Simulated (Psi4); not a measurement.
**Li2I2 ((LiI)2 ring): DSD-PBEP86/def2-SVP (core potential, density fitting for correlation)**

Aim: the vertical ionisation energy of Li2I2 ((LiI)2 ring) at DSD-PBEP86/def2-SVP (core potential, density fitting for correlation), from 2 runs. The job is set up through a Python script.

The calculation is run with Psi4 1.11.

1 further run of the same task is left out (set aside as unsound or not needed).

## (1) The structure to begin with

Li2I2 has 4 atoms, charge 0, and is taken as a singlet. The shape comes from GFN2-xTB, which is rough for such elements, and wasn't checked as a minimum.

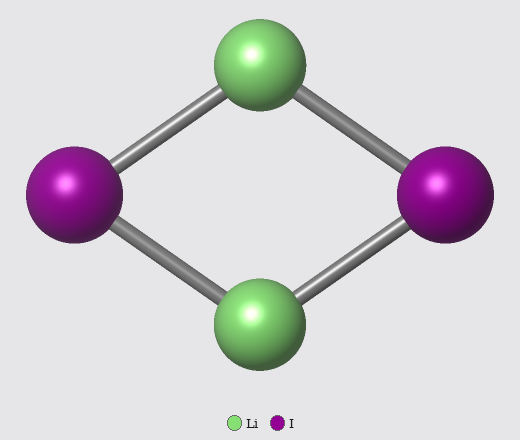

Viewed from a chosen angle; lithium green, iodine purple.

## (2) A single-point energy at DSD-PBEP86/def2-SVP (core potential, density fitting for correlation)

Input file calc.py:

```python
import psi4

psi4.set_memory(1600000000)
psi4.set_num_threads(1)
psi4.core.set_output_file('run.log', False)

m = psi4.geometry("""
0 1
Li
I 1 2.710137
Li 2 2.711666 1 69.93793
I 3 2.710378 2 110.03629 1 0.00254
symmetry c1
no_reorient
no_com
""")

options = {'basis': 'def2-SVP', 'puream': True, 'e_convergence': 1e-09, 'd_convergence': 1e-08, 'scf_type': 'pk', 'dft_radial_points': 99, 'dft_spherical_points': 590, 'num_frozen_docc': 8}
psi4.set_options(options)

E, wfn = psi4.energy("dsd-pbep86", molecule=m, return_wfn=True)
print(f'dsd-pbep86 energy: {E:.10f} Eh')
```

Launch:

```
$ python calc.py
```

run.log:

```text
=> Loading Basis Set <=

    Name: DEF2-SVP
    Role: ORBITAL
    Keyword: BASIS

    !!!  WARNING: ECP capability is in beta. Please check occupations closely.  !!!

         ---------------------------------------------------------
                                   SCF
                              RKS Reference
                        1 Threads,   1525 MiB Core
         ---------------------------------------------------------

  ==> Geometry <==

    Molecular point group: c1
    Full point group: C1

    Geometry (in Angstrom), charge = 0, multiplicity = 1:

       Center              X                  Y                   Z               Mass
    ------------   -----------------  -----------------  -----------------  -----------------
         LI          -0.000053484322     1.272985339069    -0.889852290475     7.016003436600
         I           -0.000053484322     1.272985339069     1.820284709525   126.904471900000
         LI          -0.000053484322    -1.274140971624     0.890080402434     7.016003436600
         I            0.000059398159    -1.272921449106    -1.820297320856   126.904471900000

  Running in c1 symmetry.

  Rotational constants: A =      0.49767  B =      0.01346  C =      0.01311 [cm^-1]
  Rotational constants: A =  14919.68194  B =    403.57346  C =    392.94442 [MHz]
  Nuclear repulsion =  134.546853701846487

  Charge       = 0
  Multiplicity = 1
  Electrons    = 56
  Nalpha       = 28
  Nbeta        = 28

  ==> Algorithm <==

  SCF Algorithm Type is PK.
  DIIS enabled.
  MOM disabled.
  Fractional occupation disabled.
  Guess Type is SAD.
  Energy threshold   = 1.00e-09
  Density threshold  = 1.00e-08
  Integral threshold = 1.00e-12

  ==> Primary Basis <==

  Basis Set: DEF2-SVP
    Blend: DEF2-SVP
    Number of shells: 30
    Number of basis functions: 70
    Number of Cartesian functions: 74
    Spherical Harmonics?: true
    Max angular momentum: 2

  Core potential: DEF2-SVP
    Number of shells: 8
    Number of ECP primitives: 58
    Number of ECP core electrons: 56
    Max angular momentum: 3

  ==> DFT Potential <==

   => LibXC <=

    Version 7.1.2

   => Composite Functional: DSD-PBEP86 <=

    DSD-PBEP86 SCS Double Hybrid XC Functional (not dispersion corrected)

    Deriv               =              1
    GGA                 =           TRUE
    Meta                =          FALSE

    Exchange Hybrid     =           TRUE
    MP2 Hybrid          =           TRUE

   => Exchange Functionals <=

    0.2800     XC_GGA_X_PBE

   => Exact (HF) Exchange <=

    0.7200               HF

   => Correlation Functionals <=

    0.4400     XC_GGA_C_P86

   => MP2 Correlation <=

    MP2 SCS Hybrid      =           TRUE
    MP2 OS Alpha        =       0.510000
    MP2 SS Alpha        =       0.360000

   => LibXC Density Thresholds  <==

    XC_GGA_C_P86:  1.00E-15
    XC_GGA_X_PBE:  1.00E-15

   => Molecular Quadrature <=

    Radial Scheme          =       TREUTLER
    Pruning Scheme         =           NONE
    Nuclear Scheme         =       TREUTLER

    Blocking Scheme        =         OCTREE
    BS radius alpha        =              1
    Pruning alpha          =              1
    Radial Points          =             99
    Spherical Points       =            590
    Total Points           =         223279
    Total Blocks           =           1914
    Max Points             =            256
    Max Functions          =             67
    Weights Tolerance      =       1.00E-15

  ==> Integral Setup <==

  Using in-core PK algorithm.
   Calculation information:
      Number of atoms:                   4
      Number of AO shells:              30
      Number of primitives:             66
      Number of atomic orbitals:        74
      Number of basis functions:        70

      Integral cutoff                 1.00e-12
      Number of threads:                 1

  Performing in-core PK
  Using 6177710 doubles for integral storage.
  We computed 96807 shell quartets total.
  Whereas there are 108345 unique shell quartets.

  ==> DiskJK: Disk-Based J/K Matrices <==

    J tasked:                  Yes
    K tasked:                  Yes
    wK tasked:                  No
    Memory [MiB]:              819
    Schwarz Cutoff:          1E-12

  Cached 100.0% of DFT collocation blocks in 0.317 [GiB].

  Minimum eigenvalue in the overlap matrix is 2.4251946389E-02.
  Reciprocal condition number of the overlap matrix is 5.3485966187E-03.
    Using symmetric orthogonalization.

  ==> Pre-Iterations <==

  SCF Guess: Superposition of Atomic Densities via on-the-fly atomic UHF (no occupation information).

   -------------------------
    Irrep   Nso     Nmo
   -------------------------
     A         70      70
   -------------------------
    Total      70      70
   -------------------------

  ==> Iterations <==

                        Total Energy        Delta E     RMS |[F,P]|

   @RKS iter SAD:  -602.36435693156272   -6.02364e+02   0.00000e+00
   @RKS iter   1:  -609.17133532631760   -6.80698e+00   9.49179e-03 DIIS/ADIIS
   @RKS iter   2:  -609.40273534003438   -2.31400e-01   5.50599e-03 DIIS/ADIIS
   @RKS iter   3:  -609.46030986747405   -5.75745e-02   2.46303e-04 DIIS/ADIIS
   @RKS iter   4:  -609.46047407140213   -1.64204e-04   7.46800e-05 DIIS
   @RKS iter   5:  -609.46049584565344   -2.17743e-05   2.47029e-05 DIIS
   @RKS iter   6:  -609.46049851293367   -2.66728e-06   2.81398e-06 DIIS
   @RKS iter   7:  -609.46049860883556   -9.59019e-08   2.90078e-07 DIIS
   @RKS iter   8:  -609.46049860972164   -8.86075e-10   3.85915e-08 DIIS
   @RKS iter   9:  -609.46049860973312   -1.14824e-11   9.90408e-09 DIIS
  Energy and wave function converged.

  ==> Post-Iterations <==

   Electrons on quadrature grid:
      Ntotal   =   55.9999992964 ; deviation = -7.036e-07

    Orbital Energies [Eh]
    ---------------------

    Doubly Occupied:

       1A     -7.383706     2A     -7.383675     3A     -5.292415
       4A     -5.292385     5A     -5.292073     6A     -5.292042
       7A     -5.289820     8A     -5.289789     9A     -2.333262
      10A     -2.333095    11A     -2.111744    12A     -2.111710
      13A     -2.111553    14A     -2.111523    15A     -2.109366
      16A     -2.109335    17A     -2.109053    18A     -2.109022
      19A     -2.108518    20A     -2.108486    21A     -0.782949
      22A     -0.778789    23A     -0.361844    24A     -0.334678
      25A     -0.334480    26A     -0.322400    27A     -0.322154
      28A     -0.311362

    Virtual:

      29A     -0.006156    30A      0.009715    31A      0.071281
      32A      0.083286    33A      0.087059    34A      0.091433
      35A      0.121753    36A      0.142162    37A      0.161804
      38A      0.214415    39A      0.464940    40A      0.482086
      41A      0.487106    42A      0.494314    43A      0.541066
      44A      0.545107    45A      0.547440    46A      0.553661
      47A      0.568076    48A      0.569382    49A      0.569869
      50A      0.579500    51A      0.590633    52A      0.616988
      53A      0.641318    54A      0.644779    55A      0.646190
      56A      0.651003    57A      0.668076    58A      0.682978
      59A      0.746633    60A      0.813094    61A      0.852156
      62A      0.907429    63A     18.984420    64A     19.041892
      65A     19.111720    66A     19.152153    67A     19.182805
      68A     19.204939    69A     56.402266    70A     56.466162

    Final Occupation by Irrep:
              A
    DOCC [    28 ]
    NA   [    28 ]
    NB   [    28 ]

  @RKS Final Energy:  -609.46049860973312

   => Energetics <=

    Nuclear Repulsion Energy =            134.5468537018464872
    One-Electron Energy =               -1326.5871697187176323
    Two-Electron Energy =                 596.5320051605955314
    DFT Exchange-Correlation Energy =     -13.9521877534574958
    Empirical Dispersion Energy =           0.0000000000000000
    VV10 Nonlocal Energy =                  0.0000000000000000
    Total Energy =                       -609.4604986097331221

Computation Completed

Properties will be evaluated at   0.000000,   0.000000,   0.000000 [a0]

Properties computed using the SCF density matrix

 Multipole Moments:

 ------------------------------------------------------------------------------------
     Multipole            Electronic (a.u.)      Nuclear  (a.u.)        Total (a.u.)
 ------------------------------------------------------------------------------------

 L = 1.  Multiply by 2.5417464519 to convert [e a0] to [Debye]
 Dipole X            :          0.0002092           -0.0003270           -0.0001178
 Dipole Y            :          0.0017084           -0.0035331           -0.0018248
 Dipole Z            :         -0.0004293            0.0006974            0.0002681
 Magnitude           :                                                    0.0018481

 ------------------------------------------------------------------------------------

	total time  =          4 seconds =       0.07 minutes

   => Loading Basis Set <=

    Name: (DEF2-SVP AUX)
    Role: RIFIT
    Keyword: DF_BASIS_MP2

	 --------------------------------------------------------
	                          DF-MP2
	      2nd-Order Density-Fitted Moller-Plesset Theory
	              RMP2 Wavefunction,   1 Threads

	 --------------------------------------------------------

   => Auxiliary Basis Set <=

  Basis Set: (DEF2-SVP AUX)
    Blend: DEF2-SVP-RI
    Number of shells: 82
    Number of basis functions: 278
    Number of Cartesian functions: 342
    Spherical Harmonics?: true
    Max angular momentum: 4

	 --------------------------------------------------------
	                 NBF =    70, NAUX =   278
	 --------------------------------------------------------
	   CLASS    FOCC     OCC    AOCC    AVIR     VIR    FVIR
	   PAIRS       8      28      20      42      42       0
	 --------------------------------------------------------

	-----------------------------------------------------------
	 ==================> DF-MP2 Energies <====================
	-----------------------------------------------------------
	 Reference Energy          =    -609.4604986097331221 [Eh]
	 Singles Energy            =      -0.0000000000000000 [Eh]
	 Same-Spin Energy          =      -0.0873466984212079 [Eh]
	 Opposite-Spin Energy      =      -0.1964396020131556 [Eh]
	 Correlation Energy        =      -0.2837863004343635 [Eh]
	 Total Energy              =    -609.7442849101674938 [Eh]
	-----------------------------------------------------------
	 ================> DF-SCS-MP2 Energies <==================
	-----------------------------------------------------------
	 SCS Same-Spin Scale       =       0.3600000000000000 [-]
	 SCS Opposite-Spin Scale   =       0.5100000000000000 [-]
	 SCS Same-Spin Energy      =      -0.0314448114316349 [Eh]
	 SCS Opposite-Spin Energy  =      -0.1001841970267093 [Eh]
	 SCS Correlation Energy    =      -0.2648430885561893 [Eh]
	 SCS Total Energy          =    -609.7253416982892986 [Eh]
	-----------------------------------------------------------

    DSD-PBEP86 Energy Summary
    -------------------------
    DFT Reference Energy                  =  -609.4604986097331221
    Scaled MP2 Correlation                =    -0.1316290084583442
    @Final double-hybrid DFT total energy =  -609.5921276181915118

	total time  =          0 seconds =       0.00 minutes
```

Standard output:

```text
dsd-pbep86 energy: -609.5921276182 Eh
```

Wall time 5.7 s (1 thread of Intel Xeon 6975P-C (Granite Rapids), shared host); peak memory 0.58 GiB.

(Part 1 of 2 ends here.)
